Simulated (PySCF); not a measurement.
C2H6FPSi2 (SMILES C#C[SiH2]P[SiH2]F)

| atom | x (Å) | y (Å) | z (Å) |
| --- | --- | --- | --- |
| C | 1.7831 | -1.3162 | 1.5415 |
| C | 1.6051 | -0.3836 | 0.8022 |
| Si | 1.2636 | 1.0088 | -0.3726 |
| P | -0.5334 | 0.6105 | -1.6627 |
| Si | -2.0325 | -0.1088 | -0.1880 |
| F | -2.5108 | 1.1965 | 0.6250 |
| H | 1.9553 | -2.1216 | 2.1974 |
| H | 2.4122 | 1.1391 | -1.2752 |
| H | 1.0043 | 2.2264 | 0.3985 |
| H | -0.1521 | -0.6557 | -2.0642 |
| H | -3.2222 | -0.5801 | -0.8834 |
| H | -1.5714 | -1.0159 | 0.8556 |

Geometry: GFN2-xTB.

Theory: PBE0/pcSseg-1, SCF density, gas phase, non-relativistic (PySCF 2.14.0).

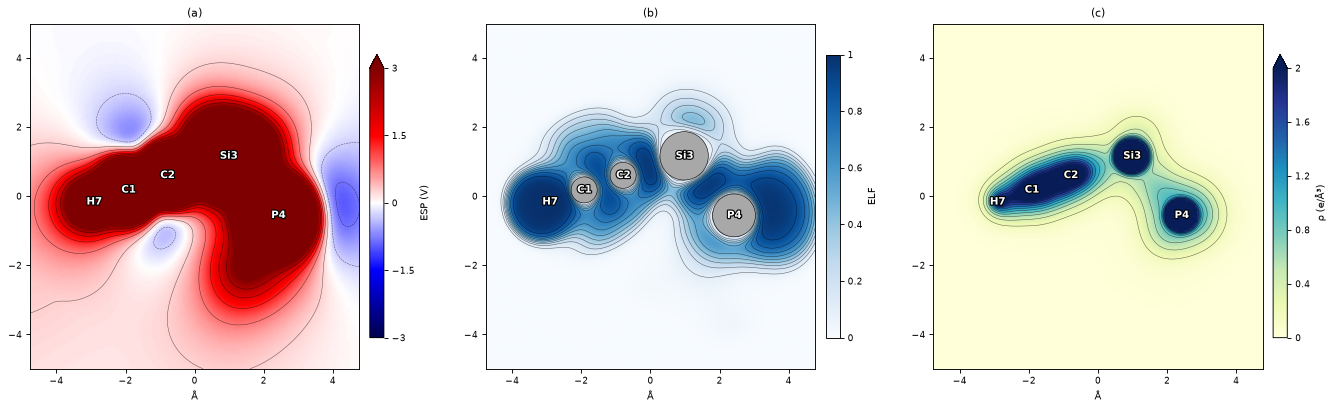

Figure 1. (a) molecular electrostatic potential; (b) electron localisation function; (c) total electron density on the plane of atoms C2, Si3 and P4. Grey discs cover the atomic cores in the ELF map.

**Read the bonding off the picture.**

The section cuts through C, Si, P and H sites. C–C (1.20 Å): the density is about 2.8 e/Å³ at the midpoint; the ELF peaks at about 0.85 between the atoms: a short, multiple covalent bond. C–Si (1.85 Å): ρ at the midpoint is about 0.92 e/Å³; the ELF peaks at about 0.95 between the atoms (a covalent bond). Si–P (2.25 Å): ρ is about 0.73 e/Å³ halfway; the ELF peaks at about 0.95 between the atoms; a covalent bond. C–H (1.05 Å): ρ is about 2.1 e/Å³ halfway; the ELF climbs to about 1 towards the hydrogen, as it does in any bond to H (a covalent bond by its length). The ELF also peaks beside P4, away from the bonds: lone-pair regions. In this plane, outside the dense part of the molecule, the potential is most negative (−1.0 V) near P4.

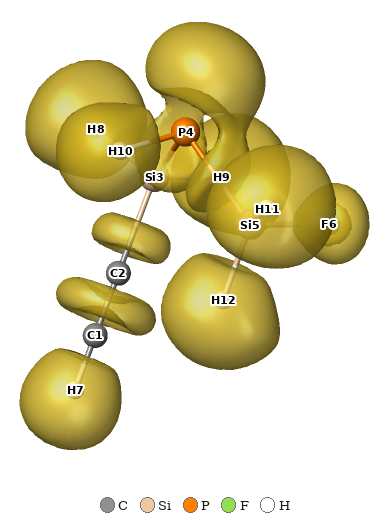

Figure 2. Isosurface of the electron localisation function at 0.8 (yellow), seen at an oblique angle. Only the valence region is drawn (cores and ρ < 0.01 e/Å³ removed).

**Where are the electrons localised?**

At this value the surface marks out one region between bonded C–C atoms (shared pairs), one region between bonded C–Si atoms (shared pairs), six regions around hydrogen nuclei, one region on P in which the atom's valence shell and bonds are merged and one region wrapped around F (its lone pairs, merged into a ring or cap). Profiles from the grid: Si–F (1.61 Å): the ELF peaks at about 0.85 in the valence shell of F, 0.5 Å from its nucleus, and is about 0.50 at the midpoint.

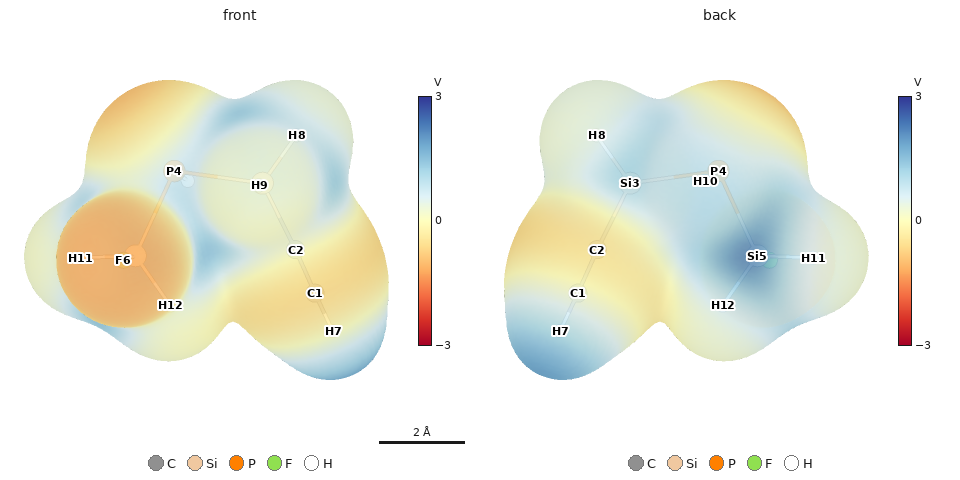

Figure 3. The molecular electrostatic potential painted on the density surface at 0.002 e/bohr³, seen from the front and from behind; red is negative and blue positive.

**Where is the surface potential most negative and most positive?**

The most negative region (about −1.1 V) lies over F6, the most positive (about +2.0 V) over Si5.

**How polar is the molecule by this calculation?**

Its dipole moment is 2.44 D.

The PBE0/pcSseg-1 NMR shielding run behind this (12 atoms in its input) took 41 s on one thread of Arm Neoverse N1, with a peak memory of 0.72 GiB. The host was shared with other jobs, which can slow a run.
